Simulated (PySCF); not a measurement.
Run report: C3H10SSi, geometry relaxation

System: C3H10SSi, SMILES [SiH3]CCCS.
Method: PBE0-D3(BJ)/def2-SVP geometry optimisation, gas phase (PySCF 2.14.0).

It belongs to a series of runs on one base structure; here: H on C replaced by CH2SiH3.

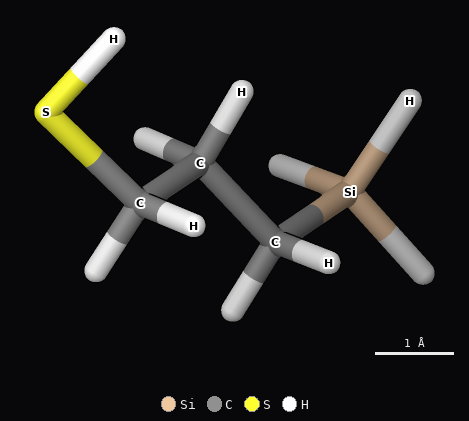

Figure 1. The starting structure (stick view, seen at a tilt).

## The input
```
{"job": {"xc": "PBE0", "basis": "def2-SVP", "d3": "d3bj", "grid": 1, "shake": 0.01, "kind": "geom"}, "charge": 0, "multiplicity": 1}
Si    -2.266920     0.609820     0.632500
C     -0.727210     0.364520    -0.423850
C      0.383610    -0.305290     0.349960
C      1.669770    -0.491110    -0.514040
S      2.990110    -1.347680     0.362530
H     -1.953240     1.476620     1.779400
H     -2.772720    -0.663970     1.090400
H     -3.283170     1.306270    -0.197590
H     -0.364760     1.333090    -0.784100
H     -0.963170    -0.243000    -1.285770
H      0.656860     0.304220     1.236290
H      0.078990    -1.276030     0.732460
H      1.991600     0.470440    -0.885670
H      1.399240    -1.133560    -1.355670
H      3.145690    -0.421720     1.313430
```

The first line tells a small driver script what to run in PySCF; the rest is the geometry in Å.

Machine: 1 CPU thread, shared host.

Launched with:
```bash
OMP_NUM_THREADS=1 python <driver script> task.json out
```

## The program's output
```
step   0  E = -807.30896991  max force = 0.027291
step   1  E = -807.31323472  max force = 0.003703
step   2  E = -807.31338909  max force = 0.000872
step   3  E = -807.31340771  max force = 0.000338
step   4  E = -807.31341304  max force = 0.000300
optimisation converged
```

## Trajectory as extended XYZ (Å, eV, eV/Å), 5 frames, from step=0 to step=4
```
15
Properties=species:S:1:pos:R:3:forces:R:3 step=0 energy=-21967.99602
Si   -2.2669    0.6098    0.6325    0.3092   0.7716  -0.8676
C    -0.7272    0.3645   -0.4239    0.1358   0.1380   0.7473
C     0.3836   -0.3053    0.3500    1.3340   0.3972  -0.2168
C     1.6698   -0.4911   -0.5140   -1.4033  -0.4440   1.0865
S     2.9901   -1.3477    0.3625    0.2039  -0.3357  -0.2436
H    -1.9532    1.4766    1.7794    0.1029   0.1998   0.4198
H    -2.7727   -0.6640    1.0904   -0.3684  -0.8515   0.3454
H    -3.2832    1.3063   -0.1976   -0.2728   0.0329  -0.0275
H    -0.3648    1.3331   -0.7841   -0.1136   0.2916  -0.1936
H    -0.9632   -0.2430   -1.2858   -0.3253  -0.3127  -0.7148
H     0.6569    0.3042    1.2363   -0.0630  -0.1112  -0.0918
H     0.0790   -1.2760    0.7325   -0.1212  -0.5003   0.1711
H     1.9916    0.4704   -0.8857    0.3381   0.5742  -0.3667
H     1.3992   -1.1336   -1.3557    0.1586  -0.1021  -0.3463
H     3.1457   -0.4217    1.3134    0.0851   0.2520   0.2987
15
Properties=species:S:1:pos:R:3:forces:R:3 step=1 energy=-21968.11207
Si   -2.2414    0.7260    0.6709   -0.0494  -0.1618   0.1605
C    -0.6820    0.4534   -0.3519   -0.0022  -0.0299  -0.1859
C     0.4729   -0.2052    0.4012   -0.0935  -0.1422   0.0453
C     1.6935   -0.4034   -0.4829    0.1045   0.1904  -0.0533
S     3.0962   -1.2353    0.3235   -0.0451   0.0687   0.0901
H    -1.9284    1.5771    1.8611   -0.0110   0.0193   0.0010
H    -2.7729   -0.5875    1.1663    0.0413   0.0619  -0.0175
H    -3.3237    1.3856   -0.1205    0.0429   0.0357  -0.0573
H    -0.3632    1.4340   -0.7493   -0.0121  -0.0087  -0.0158
H    -0.9542   -0.1572   -1.2360    0.0152   0.0781   0.0926
H     0.7520    0.4101    1.2738    0.0153   0.0118   0.0144
H     0.1651   -1.1863    0.8094    0.0292   0.0955  -0.0347
H     2.0282    0.5637   -0.9056   -0.0363  -0.1605   0.0508
H     1.4457   -1.0525   -1.3382    0.0076   0.0049  -0.0003
H     3.2858   -0.3110    1.2963   -0.0064  -0.0632  -0.0899
15
Properties=species:S:1:pos:R:3:forces:R:3 step=2 energy=-21968.11627
Si   -2.2375    0.7181    0.6795   -0.0274  -0.0377   0.0437
C    -0.6853    0.4555   -0.3588    0.0205   0.0110  -0.0449
C     0.4698   -0.2021    0.3941   -0.0225  -0.0159  -0.0031
C     1.6963   -0.4011   -0.4827    0.0137   0.0233  -0.0052
S     3.0841   -1.2384    0.3399   -0.0120  -0.0108   0.0159
H    -1.9262    1.5737    1.8676   -0.0050   0.0033  -0.0063
H    -2.7630   -0.5938    1.1737    0.0150   0.0092  -0.0006
H    -3.3108    1.3813   -0.1224    0.0125   0.0159  -0.0143
H    -0.3722    1.4372   -0.7575   -0.0088  -0.0016   0.0026
H    -0.9616   -0.1517   -1.2396   -0.0086   0.0027   0.0138
H     0.7478    0.4137    1.2677    0.0019   0.0026   0.0017
H     0.1619   -1.1800    0.8014    0.0099   0.0042  -0.0022
H     2.0387    0.5578   -0.9055   -0.0025  -0.0128   0.0117
H     1.4534   -1.0520   -1.3379    0.0014  -0.0003  -0.0060
H     3.2784   -0.3064    1.2985    0.0117   0.0069  -0.0070
15
Properties=species:S:1:pos:R:3:forces:R:3 step=3 energy=-21968.11678
Si   -2.2379    0.7144    0.6819   -0.0069   0.0021  -0.0059
C    -0.6876    0.4564   -0.3622    0.0174   0.0024   0.0027
C     0.4680   -0.2007    0.3907   -0.0028   0.0112  -0.0065
C     1.6983   -0.4002   -0.4811   -0.0109  -0.0122   0.0011
S     3.0793   -1.2411    0.3497   -0.0057  -0.0123   0.0028
H    -1.9277    1.5722    1.8684   -0.0014   0.0009  -0.0013
H    -2.7588   -0.5979    1.1764    0.0017  -0.0043   0.0024
H    -3.3076    1.3799   -0.1239    0.0010   0.0020   0.0025
H    -0.3783    1.4391   -0.7608   -0.0014   0.0005   0.0038
H    -0.9666   -0.1506   -1.2416   -0.0073  -0.0097  -0.0030
H     0.7443    0.4150    1.2650   -0.0024  -0.0009   0.0000
H     0.1610   -1.1787    0.7972    0.0002  -0.0075   0.0041
H     2.0449    0.5567   -0.9023    0.0055   0.0135   0.0027
H     1.4582   -1.0514   -1.3372    0.0052   0.0029  -0.0034
H     3.2842   -0.3012    1.2979    0.0077   0.0113  -0.0020
15
Properties=species:S:1:pos:R:3:forces:R:3 step=4 energy=-21968.11692
Si   -2.2393    0.7123    0.6811    0.0042   0.0111  -0.0154
C    -0.6884    0.4558   -0.3633    0.0023  -0.0019   0.0116
C     0.4668   -0.2006    0.3905    0.0043   0.0082  -0.0036
C     1.6991   -0.3993   -0.4788   -0.0112  -0.0139   0.0007
S     3.0774   -1.2422    0.3547   -0.0021  -0.0048   0.0033
H    -1.9308    1.5715    1.8669    0.0001  -0.0004   0.0008
H    -2.7580   -0.6005    1.1761   -0.0029  -0.0049   0.0014
H    -3.3077    1.3782   -0.1263   -0.0036  -0.0036   0.0049
H    -0.3805    1.4390   -0.7616    0.0013   0.0003   0.0004
H    -0.9679   -0.1519   -1.2421   -0.0020  -0.0060  -0.0038
H     0.7413    0.4148    1.2657   -0.0017  -0.0013  -0.0006
H     0.1601   -1.1791    0.7963   -0.0008  -0.0047   0.0029
H     2.0479    0.5579   -0.8978    0.0033   0.0105   0.0022
H     1.4612   -1.0494   -1.3364    0.0025   0.0049  -0.0028
H     3.2924   -0.2948    1.2933    0.0063   0.0064  -0.0020
```

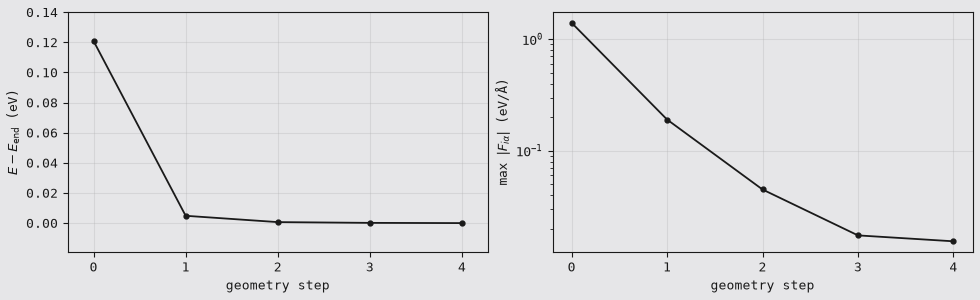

Figure 2. Progress of the relaxation, step by step (steps are counted from 0).

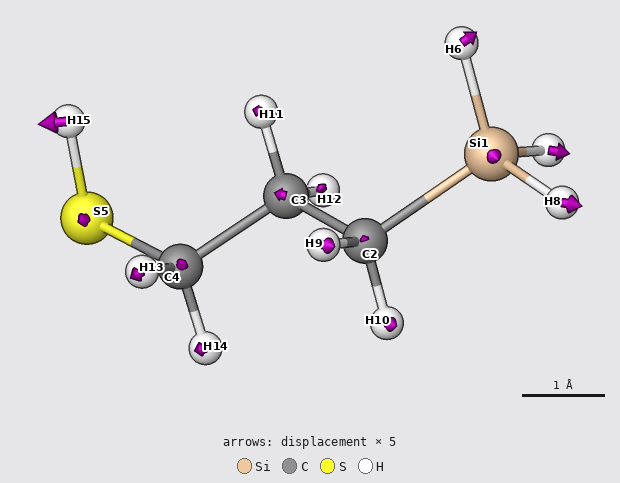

Figure 3. The starting structure with the displacements as pink arrows, magnified 5 times (ball-and-stick view, seen at a tilt). The two geometries are laid on each other by the best rigid fit. The energy falls by 0.121 eV in 4 geometry steps. The largest force component goes from 1.4 to 0.015 eV/Å. The atom that moves furthest after the best rigid fit is H15 (0.079 Å). By element the largest moves are H 0.079 Å, Si 0.039 Å, S 0.033 Å, C 0.032 Å. Among the contacts that change: Si1–H7 1.445 → 1.496 Å, C3–C4 1.561 → 1.521 Å, Si1–H6 1.471 → 1.497 Å, C2–H10 1.081 → 1.104 Å. Among the angles that change: C3–C4–H14 107.0° → 110.3°, H13–C4–H14 109.4° → 106.6°, C2–Si1–H8 107.9° → 110.4°. (Atoms are counted from 1 in the order of the input.)

## Results in brief

```json
{"quantity": "outcome", "value": "converged"}
{"quantity": "total energy", "value": "−807.313413 hartree"}
{"quantity": "dipole moment", "value": "1.29 D"}
{"quantity": "point group", "value": "C1"}
{"quantity": "wall time", "value": "35 s"}
{"quantity": "peak memory", "value": "0.5 GiB"}
```

Hardware used: one thread of Arm Neoverse V1. The machine was shared with other jobs.
